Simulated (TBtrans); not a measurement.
# Eigenchannels: N₂ in line between two Zr chains

The transmission of N₂ in line between two Zr chains is taken apart here into eigenchannels, independent ways through the junction (PBE in SIESTA and TBtrans, DZP basis). They are numbered by size at each energy, so that one number can stand for different waves at different energies. Both spins are treated alike.

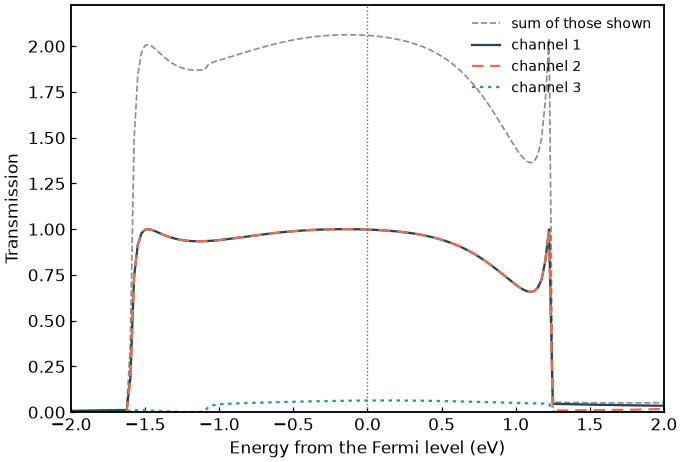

At the Fermi level channel 1, channel 2 and channel 3 pass 1.00, 1.00 and 0.06 of an electron wave for each spin. In this window channel 2 passes more than a tenth only between −1.60 and 1.23 eV. The leads are straight, evenly spaced chains, which a free chain of such atoms needn't be.

Values given without a source come from calculations.

Cost of the run (TBtrans, transmission, PBE, Zr5N, 12 atoms, k-mesh 1×1×2, basis DZP, transverse mesh 1×1): 2.5 s of wall time on 2 MPI ranks of Arm Neoverse V2, shared host. The earlier runs whose files it reads are not counted.
